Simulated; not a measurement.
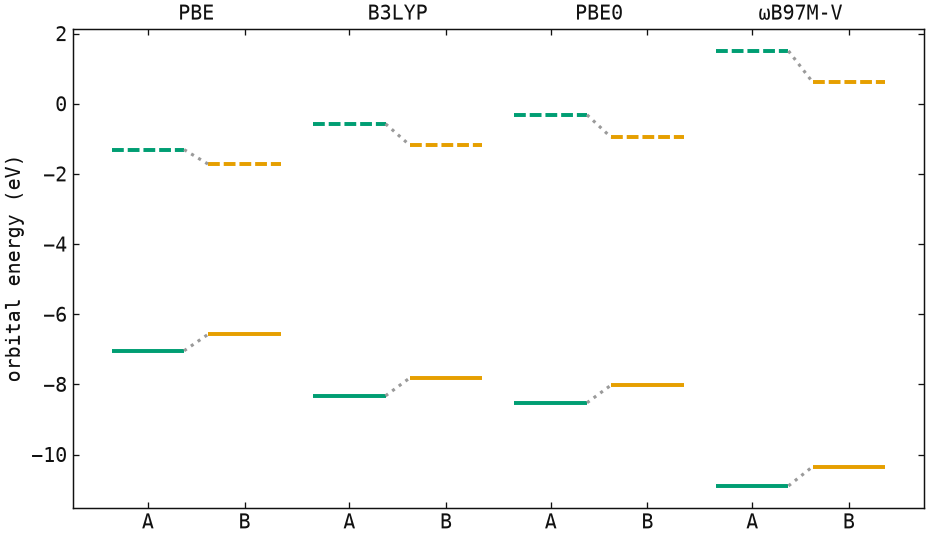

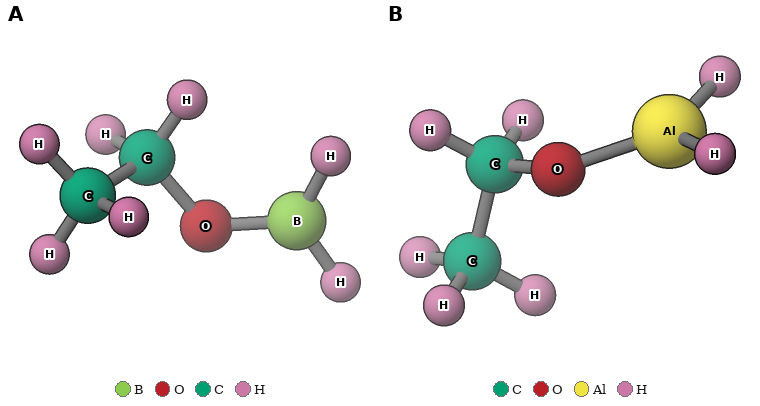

One change: A, C₂H₇BO (SMILES BOCC), becomes B, C₂H₇AlO (SMILES CC[O][AlH2]). BH₂ on O is replaced by AlH₂. HOMO (solid) and LUMO (dashed) computed in def2-TZVPP at PBE0-D4/def2-TZVP geometries, both minima by their frequencies, gas phase. Empty levels above zero depend strongly on the basis.

> What does the change do to HOMO and LUMO?

PBE: the HOMO rises by 0.47 eV, the LUMO falls by 0.42 eV, and the separation goes from 5.73 to 4.85 eV. B3LYP: the HOMO rises by 0.51 eV, the LUMO falls by 0.61 eV, and the separation goes from 7.75 to 6.64 eV. PBE0: the HOMO rises by 0.51 eV, the LUMO falls by 0.65 eV, and the separation goes from 8.21 to 7.06 eV. ωB97M-V: the HOMO rises by 0.55 eV, the LUMO falls by 0.89 eV, and the separation goes from 12.40 to 10.96 eV.

> Do the functionals agree on the effect?

They agree on the direction for both levels; the HOMO shift lies between 0.47 and 0.55 eV and the LUMO shift between −0.89 and −0.42 eV, while the separations themselves differ by up to 6.7 eV between functionals.

Known limits of this run: one conformer of each flexible molecule.
